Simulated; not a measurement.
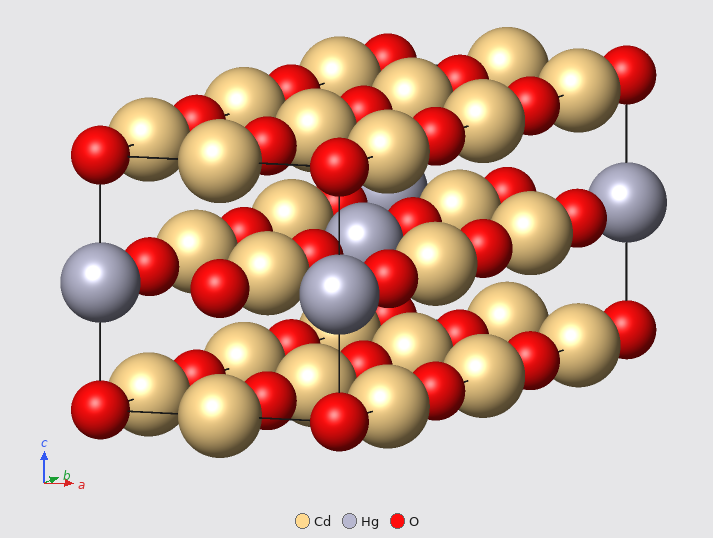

Spheres-only representation of a periodic structure, projected slightly off an axis. Thin lines show the conventional unit cell, with boundary atoms drawn in all their periodic places.

Cd$_{5}$HgO$_{6}$, space group Cmmm (No. 65), a = 4.780 Å, b = 14.497 Å, c = 4.776 Å, α = 90.00°, β = 90.00°, γ = 90.00°. Source of the structure: a structure type filled with these elements by a generator (whether the compound takes this form wasn't checked). Earlier steps of the study may have refined or changed the cell and positions. It was run through an electronic-structure code as a DFT input.

This one geometry was computed with an electronic-structure code (DFT, plane waves, PAW) at three levels of theory: r2SCAN, PBE and PBEsol.

> Which level gives the highest pressure at this volume, and what does that say about its equilibrium volume?

Highest: PBE (0.0 GPa), which points to the largest equilibrium volume. Lowest, with the smallest volume: PBEsol (-6.3 GPa). Levels within 0.5 GPa of each other can't be told apart.

> How does the band gap change with the level of theory?

All levels give a metal.

> Collect the results in a table.

| level | cutoff (eV) | k-mesh of the run's cell | gap (eV) | pressure (GPa) |
| --- | --- | --- | --- | --- |
| r2SCAN | 500 | 8×8×8 | metal | -5.2 |
| PBE | 420 | 8×8×8 | metal | 0.0 |
| PBEsol | 420 | 8×8×8 | metal | -6.3 |

Gaps are taken on the k-mesh, the band path or extra points of each run.

Wall-clock times with 12 atoms in the input: PBE single point, 9.7 min; PBEsol single point, 9.7 min; r2SCAN single point, 18 min. They ran on one thread of Intel Xeon at 2.5 GHz (Skylake/Cascade Lake). Launch command: `dft run input.yaml --threads 1 --pin off --max-ram 2560MiB --backend cpu --events-out ev --progress --plain --runs-dir out`. The times give a sense of scale, and aren't a controlled comparison. The hosts were shared with other jobs. The program was a development build.
